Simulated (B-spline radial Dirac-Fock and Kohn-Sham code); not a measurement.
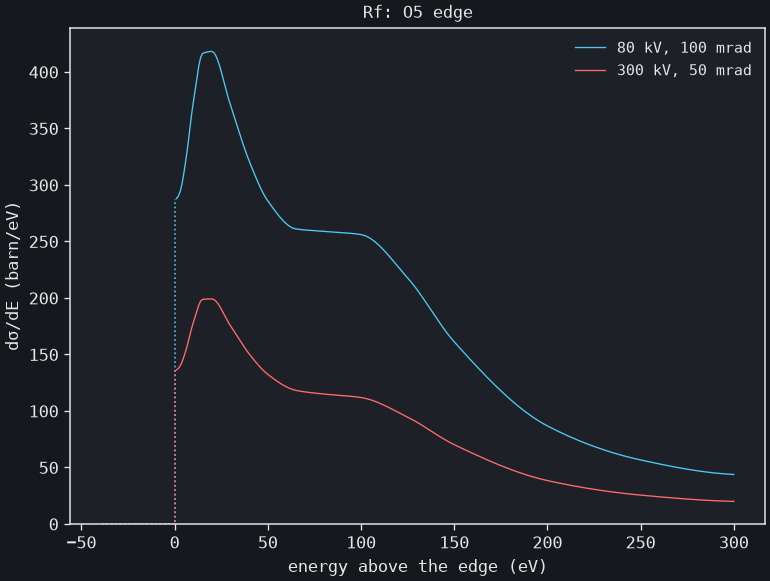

**Figure.** Energy-differential cross section of an inner-shell edge in electron energy loss, for the beam voltage and collection angle in the key. Species: the rutherfordium atom, O5 (5d5/2) edge at 170.9 eV (a computed orbital energy). The calculation used the first Born approximation on oscillator strengths in a Dirac–Hartree–Slater potential with a Latter tail, continuum alone (no white lines or fine structure) (a B-spline radial code).

The spectrum shows a delayed maximum about 20 eV above the edge: 290 b/eV just above threshold, 420 b/eV at most and 44 b/eV 300 eV higher, for 80 kV, 100 mrad. Integrated over the first 100 eV that is 30800 b. For 300 kV, 50 mrad the peak is 200 b/eV.
